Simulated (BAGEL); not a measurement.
# GeS (SMILES [S+]#[Ge-]): HF/6-31G(d) (density fitting with qzvpp-jkfit, spherical functions)

Aim: the energy change on altering one bond length of GeS at HF/6-31G* (density fitting with qzvpp-jkfit, spherical functions), from 2 runs. 

The calculation is run with BAGEL 1.2.2.

12 further runs of the same task are left out: 2 that didn't finish, 10 set aside as unsound or not needed.

### 1 Starting point

GeS: 2 atoms, total charge 0, spin state singlet. As SMILES, `[S+]#[Ge-]`. The bond length is the measured one.

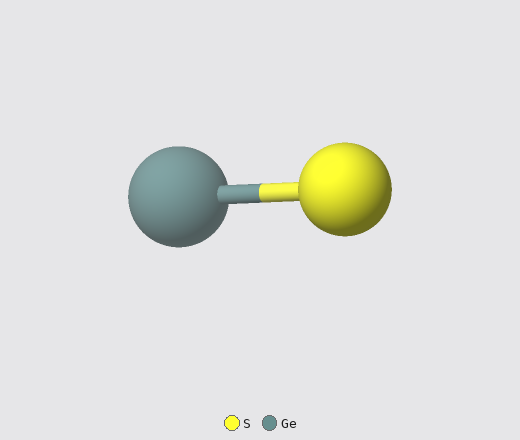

Viewed from a chosen angle; sulfur yellow, germanium teal.

### 2 A single-point energy at HF/6-31G(d) (density fitting with qzvpp-jkfit, spherical functions)

The input, job.json:

```json
{ "bagel": [

{
  "title": "molecule",
  "basis": "6-31gs.json",
  "df_basis": "qzvpp-jkfit",
  "angstrom": true,
  "geometry": [
    { "atom": "S", "xyz": [    0.000000,    0.000000,    0.000000 ] },
    { "atom": "Ge", "xyz": [    0.000000,    0.000000,    2.012086 ] }
  ]
},
{ "title": "hf" },
{ "title": "print", "file": "orbitals.molden", "orbitals": true }

]}
```

The basis set 6-31G* is read from a file made from the Basis Set Exchange's data (not shown).

Launch:

```bash
$ BAGEL_NUM_THREADS=1 BAGEL job.json > job.out
```

The program printed:

```text
* using 1 threads per process

  ===============================================================
  ===============================================================

  *** Geometry ***

  { "atom" : "S", "xyz" : [      0.000000,      0.000000,      0.000000 ] },
  { "atom" : "Ge", "xyz" : [      0.000000,      0.000000,      3.802291 ] },

  Number of auxiliary basis functions:      394

  Since a DF basis is specified, we compute 2- and 3-index integrals:
    o Being stored without compression. Storage requirement is 0.008 GB

  Number of basis functions:       50
  Number of electrons      :       48

    * METHOD: MOLECULE                             0.21

  *** RHF ***

  === Nuclear Repulsion ===
   134.6556418876

      * DIIS with orbital gradients will be used.

  === RHF iteration (6-31gs.json) ===
      0      -2472.56887430          0.01032214           0.04
      1      -2472.59150900          0.00942796           0.04
      2      -2472.62332332          0.00091874           0.04
      3      -2472.62379598          0.00041242           0.04
      4      -2472.62385501          0.00006375           0.04
      5      -2472.62385836          0.00002258           0.04
      6      -2472.62385899          0.00000749           0.04
      7      -2472.62385907          0.00000138           0.04
      8      -2472.62385907          0.00000052           0.05
      9      -2472.62385907          0.00000007           0.04
     10      -2472.62385907          0.00000002           0.04
     11      -2472.62385907          0.00000001           0.04
    * SCF iteration converged.

    * Permanent dipole moment:
           (   -0.000000,    -0.000000,    -1.115689) a.u.

    * METHOD: HF                                   0.69

    * METHOD: PRINT                                0.01

  ===============================================================
```

It took 1.1 s on 1 thread of Arm Neoverse N1, shared host.

### 3 The distorted shape at the same level

The input, input.json:

```json
{ "bagel": [

{
  "title": "molecule",
  "basis": "6-31gs.json",
  "df_basis": "qzvpp-jkfit",
  "angstrom": true,
  "geometry": [
    { "atom": "S", "xyz": [       0.000000,       0.000000,      -1.006014 ] },
    { "atom": "Ge", "xyz": [       0.000000,       0.000000,       2.012086 ] }
  ]
},

{
  "title": "hf"
},

{
  "title": "print",
  "file": "orbitals.molden",
  "orbitals": true
}

]}
```

The basis set 6-31G* is read from a file made from the Basis Set Exchange's data (not shown).

Launch:

```bash
$ BAGEL_NUM_THREADS=1 BAGEL input.json > input.out
```

The program printed:

```text
* using 1 threads per process

  ===============================================================
  ===============================================================

  *** Geometry ***

  { "atom" : "S", "xyz" : [      0.000000,      0.000000,     -1.901091 ] },
  { "atom" : "Ge", "xyz" : [      0.000000,      0.000000,      3.802291 ] },

  Number of auxiliary basis functions:      394

  Since a DF basis is specified, we compute 2- and 3-index integrals:
    o Being stored without compression. Storage requirement is 0.008 GB

  Number of basis functions:       50
  Number of electrons      :       48

    * METHOD: MOLECULE                             0.21

  *** RHF ***

  === Nuclear Repulsion ===
    89.7712905017

      * DIIS with orbital gradients will be used.

  === RHF iteration (6-31gs.json) ===
      0      -2472.14451305          0.01910274           0.04
      1      -2469.23510444          0.06790647           0.04
      2      -2472.42409226          0.00380091           0.04
      3      -2472.42920656          0.00397176           0.04
      4      -2472.43305542          0.00364249           0.04
      5      -2472.43516798          0.00344768           0.04
      6      -2472.44357393          0.00192972           0.04
      7      -2472.44744395          0.00022212           0.04
      8      -2472.44740873          0.00017857           0.04
      9      -2472.44745458          0.00009289           0.04
     10      -2472.44747829          0.00001167           0.04
     11      -2472.44747869          0.00000186           0.04
     12      -2472.44747870          0.00000014           0.04
     13      -2472.44747870          0.00000004           0.04
     14      -2472.44747870          0.00000001           0.04
     15      -2472.44747870          0.00000000           0.04
    * SCF iteration converged.

    * Permanent dipole moment:
           (   -0.000000,    -0.000000,    -2.621241) a.u.

    * METHOD: HF                                   0.86

    * METHOD: PRINT                                0.01

  ===============================================================
```

It took 1.2 s on 1 thread of Arm Neoverse N1, shared host.

### 4 What came out

At HF/6-31G* (density fitting with qzvpp-jkfit, spherical functions):

| quantity | value |
| --- | --- |
| first shape: total energy | -2472.62386 Eh |
| first shape: dipole moment | 2.84 D |
| first shape: HOMO energy | -10.26 eV |
| first shape: LUMO energy | 0.48 eV |
| first shape: HOMO–LUMO gap | 10.73 eV |
| distorted shape: total energy | -2472.44748 Eh |
| distorted shape: dipole moment | 6.66 D |
| distorted shape: HOMO energy | -8.40 eV |
| distorted shape: LUMO energy | -1.32 eV |
| distorted shape: HOMO–LUMO gap | 7.08 eV |
| energy change with the S1–Ge2 bond stretched from 2.012 to 3.018 Å | 4.800 eV |

What this shows: With the S1–Ge2 bond stretched from 2.012 to 3.018 Å the energy rises by 4.80 eV (111 kcal/mol). The first shape isn't relaxed at this level, so the change isn't measured from a minimum. A restricted reference can't describe the breaking bond well at this length.
